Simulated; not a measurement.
# Gap against strain: armchair SiC nanoribbon (N = 3, H edges)

Set-up. Plane waves with PAW datasets, PBE, Fermi-Dirac smearing of 0.05 eV, no spin-orbit coupling. The period is scaled from its relaxed value of 5.441 Å and the atoms relax, within the symmetry of the start, at each strain ε (in %); gaps, in eV, are read on a band path.

| period (Å) | energy (eV a cell) | place of the conduction minimum (Γ = 0, Z = 1) | ε | gap |
| --- | --- | --- | --- | --- |
| 5.224 | +0.130 | 1.00 | −4 | 2.414 |
| 5.441 | 0.000 | 0.00 | 0 | 2.397 |
| 5.550 | +0.028 | 0.00 | 2 | 2.365 |
| 5.659 | +0.115 | 0.00 | 4 | 2.328 |
| 5.768 | +0.258 | 0.00 | 6 | 2.287 |

One run is withheld: period (Å) = 5.332, with ε = −2. Fit a straight line gap = a + b × ε to the 5 rows shown and predict it.

**Fit.** The means are 1.6 for ε and 2.358 for gap. The sum of products of deviations is −0.7608 and the sum of squares in ε is 59.2, so b = −0.7608 / 59.2 = −0.01285 and a = 2.358 − (−0.01285) × 1.6 = 2.379. The residuals' standard deviation, with 3 degrees of freedom, is σ = 0.018.

**Prediction.** gap = 2.379 + (−0.01285) × −2 = 2.404. The run gave 2.425, so the prediction less the run is −0.02. The standard error of a prediction there, σ√(1 + 1/5 + (−2 − 1.6)²/59.2), is 0.021, and the miss is 0.97 times that, for a point between the fitted rows. With so few rows σ is itself uncertain.

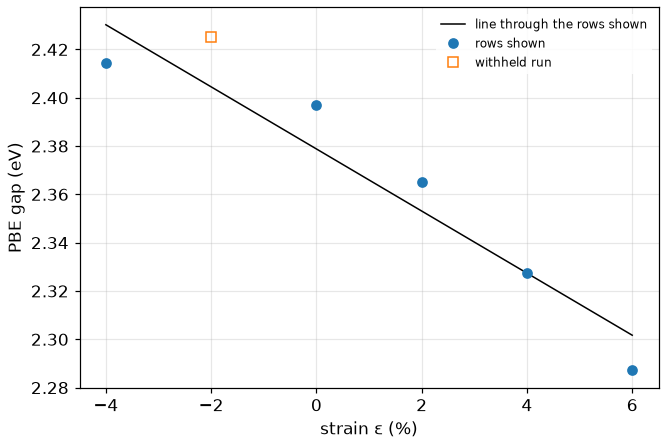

The fitted line, the rows shown and the withheld run.

The gap does not move one way: it turns somewhere between ε = -4 and 0 %, and the true extreme can lie between the rows, beyond the values shown. The conduction minimum changes its place within the series, which a single slope can't follow.

Caveats: Kohn-Sham gaps of a wire among periodic images, which in a check on one flat ribbon (7 Å apart) lowered the gap by 0.2 eV and flattened the slope; the slope b × 100 is a mean deformation potential of the gap, in eV per unit strain. Between neighbouring runs it lies between −2.0 and 0.5 eV, so a bend, a kink or scatter between runs makes one line a rough account. The unstrained row comes from a denser mesh than the others, which shifts its energy a little. Series of this kind are told only where this holds: a gap at every strain (compound wires with polar facets were set aside first). 88 of 101 did.

Wall times in the study that this comes from, which may hold more runs than are used here (PBE, Si3H4C3, 10 atoms, cutoff 420 eV), all on 4 threads of Arm Neoverse V1, shared host:

| run | k-mesh | runs | wall time |
| --- | --- | --- | --- |
| cell relaxation | 1×1×15 | 1 | 12 s |
| SCF, bands and DOS | 1×1×15 | 1 | 15 s |
| relaxation of atoms and bands | 1×1×12 | 2 | 18 to 19 s each |
| relaxation of atoms and bands | 1×1×11 | 3 | 19 to 21 s each |
